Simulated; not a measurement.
System: Am³⁵⁺ (Z = 95, 60 electrons), configuration [Kr] 4d10 4f14. Method: scalar-relativistic Kohn-Sham, PBEsol, spin-polarised, spherical densities, finite nucleus; computed with the in-house radial solver.

```
Z 95
configuration [Kr] 4d10 4f14 5s0 5p0 5d0
relativity scalar-relativistic
functional pbe_sol,pbe_sol
spin polarised
nucleus finite rms 5.9048 fm
c 137.035999084
```

Wanted: the number of electrons inside radius r (solid) and the radial density 4πr²ρ (dashed).

The count levels off at 60 electrons. Half of them lie within 0.200 bohr, 90 % within 0.423 bohr and 99 % within 0.611 bohr. The radial density has minima at 0.0165, 0.0720 and 0.205 bohr, where the count stands at 1.8, 10.8 and 30.6; these part the shells that the density resolves.

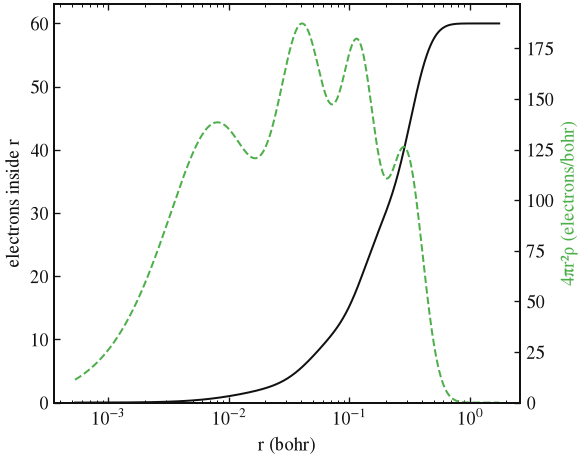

Run time: the run behind this took 0.18 s of wall time on one thread (processor not recorded).
